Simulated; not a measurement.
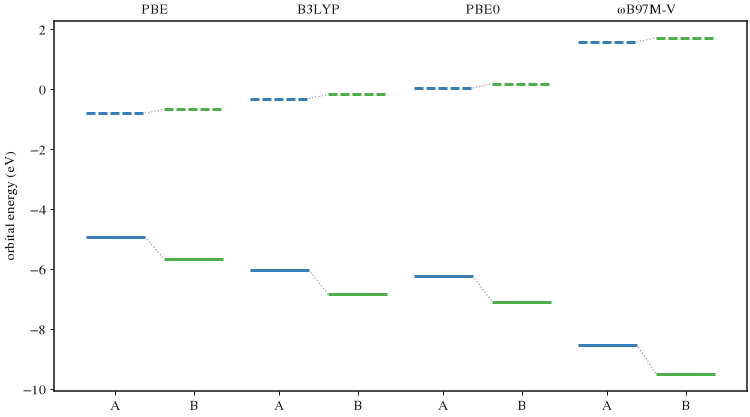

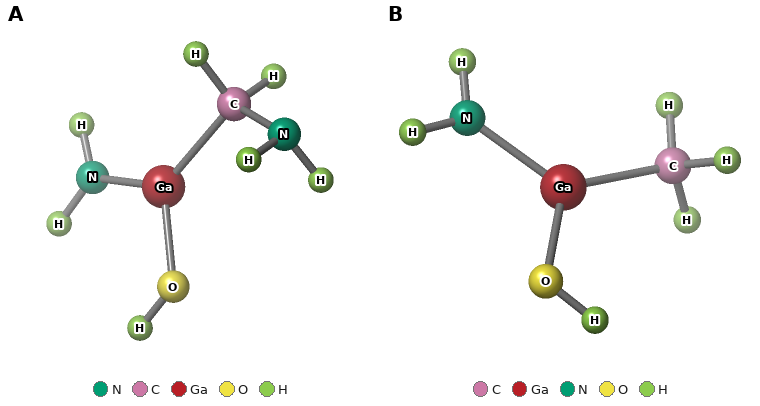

One change: A, CH₇GaN₂O (SMILES N[CH2][Ga]([NH2])[OH]), becomes B, CH₆GaNO (SMILES [CH3][Ga]([NH2])[OH]). NH₂ on C is replaced by H. HOMO (solid) and LUMO (dashed) computed in def2-TZVPP at PBE0-D4/def2-TZVP geometries, both minima by their frequencies, gas phase. Empty levels above zero depend strongly on the basis.

Question: What does the change do to HOMO and LUMO?

Answer: PBE: the HOMO falls by 0.76 eV, the LUMO rises by 0.13 eV, and the separation goes from 4.11 to 5.00 eV. B3LYP: the HOMO falls by 0.82 eV, the LUMO rises by 0.14 eV, and the separation goes from 5.72 to 6.67 eV. PBE0: the HOMO falls by 0.86 eV, the LUMO rises by 0.14 eV, and the separation goes from 6.27 to 7.27 eV. ωB97M-V: the HOMO falls by 0.98 eV, the LUMO rises by 0.15 eV, and the separation goes from 10.08 to 11.21 eV.

Question: Do the functionals agree on the effect?

Answer: They agree on the direction for both levels; the HOMO shift lies between −0.98 and −0.76 eV and the LUMO shift between 0.13 and 0.15 eV, while the separations themselves differ by up to 6.2 eV between functionals.

Caveats: one conformer of each flexible molecule.
